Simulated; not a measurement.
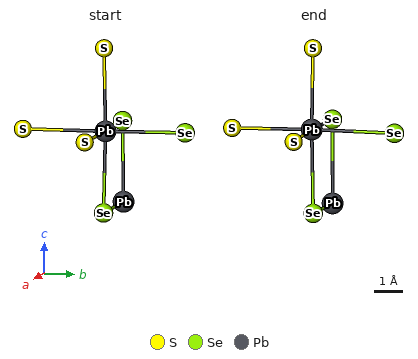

The structure of a crystal of S$_{12}$Se$_{20}$Pb$_{32}$ (a generated structure) before (left) and after (right) a relaxation, at one scale.

Style: ball-and-stick. Shown: the atoms within 4.2 Å of the atom that moves most (axes of the cell of the calculation), slightly off an axis.

These are results of an electronic-structure code, DFT, PBEsol, PAW, plane waves, not measurements. Set-up: plane-wave cutoff 420 eV; k-point mesh 1 × 1 × 1; mesh shifted by (0.25, 0.25, 0.25); no spin polarisation; cell relaxed at fixed shape; force threshold 0.03 eV/Å; at most 80 steps.

### Summarise the run.

A Pb atom moves most relative to the cell: 0.14 Å along [1 −1 1]. By element the largest moves are Pb 0.14 Å, Se 0.06 Å, S 0.05 Å. The drawn cell changes as follows: a = b = c 12.048 → 12.052 Å (0.0 %); the volume changes by +0.1 %. Among the contacts that change: Pb–Se 2.956 → 3.071 Å, Pb–S 3.063 → 2.965 Å, Pb–Se 2.977 → 3.064 Å, Pb–S 3.036 → 2.961 Å. Among the angles between lasting bonds that change: Se–Pb–Se 92.0° → 88.4°, S–Pb–S 88.7° → 91.5°, S–Pb–S 89.3° → 91.5°. The space group stays P1 (No. 1). The energy falls by 7.1 meV per atom in 3 geometry steps. The largest force component goes from 0.45 to 0.011 eV/Å. The pressure goes from 0.16 to −0.01 GPa.

Run time: the run behind this (64 atoms in its input) took 13 s of wall time on one NVIDIA H100 GPU, with 4 threads of AMD EPYC 7R13. Command: `dft run in.yaml --threads 4 --pin off --max-ram 42750MiB --runs-dir r --events-out ev --progress --plain --backend cuda --devices 0, --max-vram 37GiB`. The host was shared, so the time is rough. The program was a development build.
